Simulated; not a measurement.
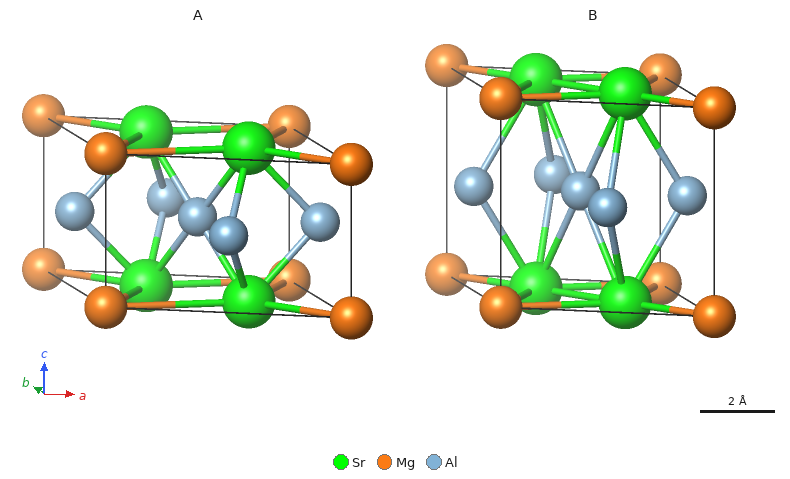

Two geometries of crystalline Sr2MgAl3 (built on the ScCo3B2 type) (coarse preliminary run), drawn at one scale. One is the start of a relaxation, the other its converged end. A ball-and-stick model of the cell of the calculation, seen slightly off an axis.

Method: DFT PBE, scalar-relativistic, plane waves, PAW. Settings: plane-wave cutoff 420 eV; k-point mesh 3 × 3 × 4; occupations gaussian; smearing width 0.1 eV; no spin polarisation; cell and atoms relaxed; force threshold 0.04 eV/Å; at most 70 steps.

Which of the two is the end point?

Answer. Structure B is the relaxed one. Case: ScCo3B2 type (P6/mmm, No. 191). The atoms keep their places relative to the cell (all moves are under 0.005 Å). The drawn cell changes as follows: a = b 6.946 → 6.040 Å (−13.0 %), c 4.230 → 5.748 Å (+35.9 %); the volume changes by +2.8 %. Some distances before and after: Mg–Sr 4.011 → 3.487 Å, Sr–Sr 4.011 → 3.487 Å, Al–Sr 2.914 → 3.362 Å. Bond angles that change, for instance: Sr–Al–Sr 87.0° → 62.5°, Sr–Al–Sr 93.0° → 117.5°. The space group stays P6/mmm (No. 191). After 10 accepted moves (12 points after the start) the energy has fallen by 421 meV per atom. All forces vanish by symmetry, so only the cell relaxes. The pressure goes from 6.65 to 0.10 GPa. The SCF was repeated twice at an unchanged geometry on a basis and grid sized afresh for the cell, which shifted the energy by 15.2 meV per atom at most. The run took 40 s on 1 thread of Arm Neoverse V2, on a shared host, peak memory 0.39 GiB.

Limits of the set-up: the k-point mesh is coarse for a cell with partly filled bands.
